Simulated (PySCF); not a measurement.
## C₂H₂ClF: polarizability calculation

C₂H₂ClF, computed with PBE0/ma-def2-SVP, RKS (PySCF 2.14.0).

The run did not end well. The geometry comes from this level: PBE0-D4/def2-TZVP.

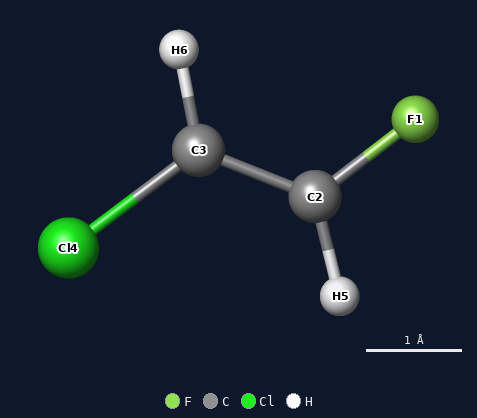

*The structure as given in the input (ball-and-stick view, seen on its broad side; atoms are numbered from 1 in the order of the input).*

### Input file (calc.py)
```python
import numpy
from pyscf import gto, dft
from pyscf.prop.polarizability import rks

mol = gto.M(
    atom='''
F     -0.308300     1.774900     0.089700
C     -0.015000     0.565100    -0.386500
C      0.005100    -0.486500     0.411700
Cl     0.378700    -2.049200    -0.181100
H      0.191800     0.551900    -1.449500
H     -0.210300    -0.420200     1.469400
''',
    max_memory=1860,
    charge=0,
    basis='ma-def2-svp',
    verbose=3,
)

mf = dft.RKS(mol, xc='pbe0')
mf.conv_tol = 1e-10
mf.grids.level = 4
mf.kernel()
if not mf.converged:
    mf = mf.newton().run(mf.mo_coeff, mf.mo_occ)

etot = mf.e_tot
print(f'total energy: {etot:.8f} hartree')
pol = rks.Polarizability(mf)
alpha = pol.polarizability()
print('isotropic polarizability %.4f bohr^3' % (numpy.trace(alpha) / 3))
alpha_w = pol.polarizability_with_freq(freq=0.0774)
```

Command:
```bash
OMP_NUM_THREADS=1 python calc.py
```

### Log
```
converged SCF energy = -636.808021523048
total energy: -636.80802152 hartree
isotropic polarizability 34.4970 bohr^3
```

### What the run reported

| quantity | value |
| --- | --- |
| outcome | stopped at the time limit |
| basis functions | 80 |
| hardware | 1 thread of Arm Neoverse N1, 24 GiB of memory available, shared host |
| wall time | 7.5 min |
| peak memory | 0.45 GiB |

### Diagnosis

The run was cut off by its time limit, so the output is incomplete.
